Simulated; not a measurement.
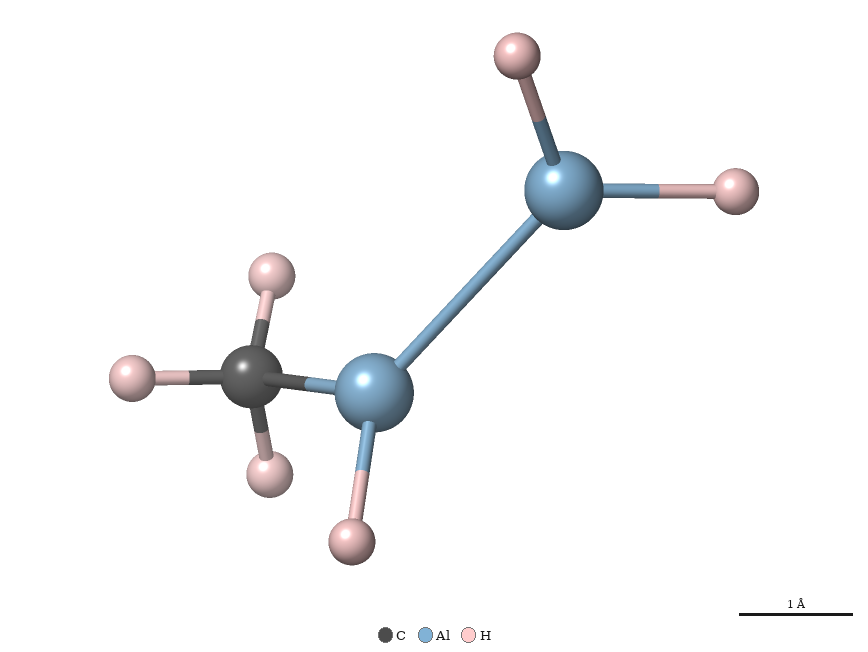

Rendered structure (ball-and-stick style).

The computed structure is the end point of a PBE0-D4/def2-TZVP optimisation. No frequency run is at hand to confirm it as a minimum.

Identify the structure.

The molecule is CH6Al2. SMILES: `[CH3][AlH][AlH2]`. Coordination: 1 C tetrahedral; 2 Al trigonal planar.

Cost: the PBE0-D4/def2-TZVP relaxation behind this (9 atoms in its input) took 2.2 min of wall time on 2 threads of Arm Neoverse V2. The host was shared, and the program was a development build.
